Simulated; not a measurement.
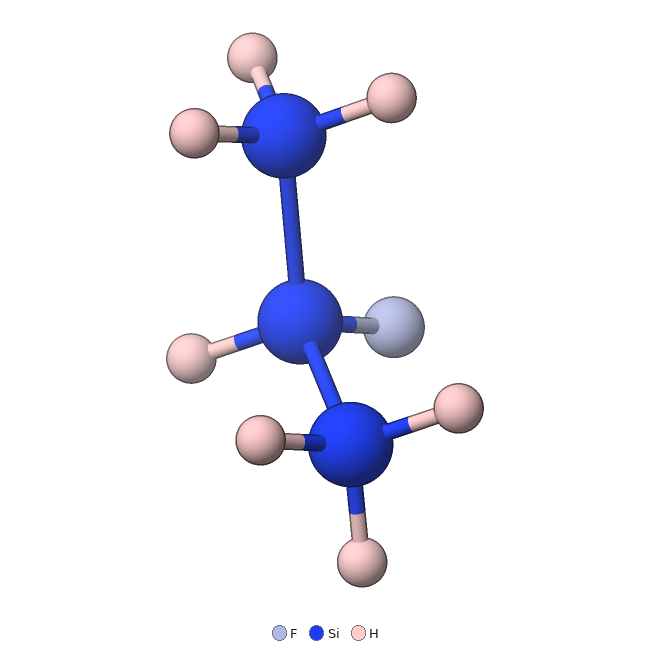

The structure as it stands in the input.

Input file:

```yaml
crystal:
  periodic: [false, false, false]
  atoms:
    - {symbol: F, position_ang: [-1.906812, 1.284821, 0.047065]}
    - {symbol: Si, position_ang: [-0.381619, 0.836450, -0.228556]}
    - {symbol: Si, position_ang: [0.677989, 0.386920, 1.813895]}
    - {symbol: Si, position_ang: [-0.364430, -1.037737, -1.636975]}
    - {symbol: H, position_ang: [0.298757, 1.976999, -0.904785]}
    - {symbol: H, position_ang: [0.654675, 1.571764, 2.712182]}
    - {symbol: H, position_ang: [2.092356, 0.021966, 1.526100]}
    - {symbol: H, position_ang: [0.017579, -0.757190, 2.496414]}
    - {symbol: H, position_ang: [-1.035297, -2.186948, -0.973484]}
    - {symbol: H, position_ang: [1.055330, -1.399119, -1.901857]}
    - {symbol: H, position_ang: [-1.043327, -0.754826, -2.929403]}
basis:
  gaussian: {orbitals: "6-31G*"}
hamiltonian: {xc: {name: BLYP}}
md: {timestep: 1 fs, n_steps: 30, ensemble: nve, temperature: 500, initial_velocities: maxwell_boltzmann, seed: 564}
```

Command:

```sh
dft run in.yaml --threads 4 --pin off --events-out ev --progress --plain --max-ram 10444MiB
```

What the program printed (its end):

```
mean field -26461.86910621 eV, -972.4557531543 hartree, gradient 1.8e-5 eV, S^2 0.000000; 1 other end points of the search recorded, 0 dependent functions left out
the calculation of the forces begins
reference -26461.86950168 eV, -972.4557676873 hartree; 29, 29 occupied and 57, 57 virtual orbitals, 1058 factors
md step    30: t =    30.00 fs  T =   243.9 K  F+E_penalty+E_count = -26461.86910621 eV  E_kin = 0.283697 eV  conserved = -26461.58540917 eV  (26 SCF iters)
Total energy: -26461.86950168 eV, -972.4557676873 hartree
Atom 0 at    -2.027815     1.299951    -0.143200 Å, force    -0.261010     0.083658     0.454185 eV/Å
Atom 1 at    -0.439185     0.897848    -0.145680 Å, force     0.376498    -0.595598    -0.661343 eV/Å
Atom 2 at     0.774738     0.331063     1.834532 Å, force    -0.091055     0.504696    -1.188885 eV/Å
Atom 3 at    -0.341983    -1.047383    -1.602993 Å, force    -0.034566     1.081377     0.726523 eV/Å
Atom 4 at     0.217431     2.047328    -0.872026 Å, force     0.159068    -0.071156     0.134487 eV/Å
Atom 5 at     1.333140     1.504562     2.541749 Å, force    -0.158482     0.107172     0.575604 eV/Å
Atom 6 at     1.965186    -0.285153     1.189179 Å, force     0.175296    -0.212752    -0.052901 eV/Å
Atom 7 at     0.029947    -0.725302     2.524266 Å, force    -0.147627    -0.216694     0.667358 eV/Å
Atom 8 at    -1.028771    -2.201062    -1.006627 Å, force    -0.558160    -0.330496     0.040804 eV/Å
Atom 9 at     1.032238    -1.536725    -1.750311 Å, force     0.609594    -0.005735    -0.339037 eV/Å
Atom 10 at    -0.945635    -0.501789    -2.845896 Å, force    -0.069556    -0.344471    -0.356796 eV/Å
Dipole moment:     0.209942    -0.058526     0.148849 e Å
```

Self-consistency was reached.

The run behind this (11 atoms in its input) took 26 s of wall time on 4 threads of Arm Neoverse V2. The host was shared, so the time is rough. The program was a development build.
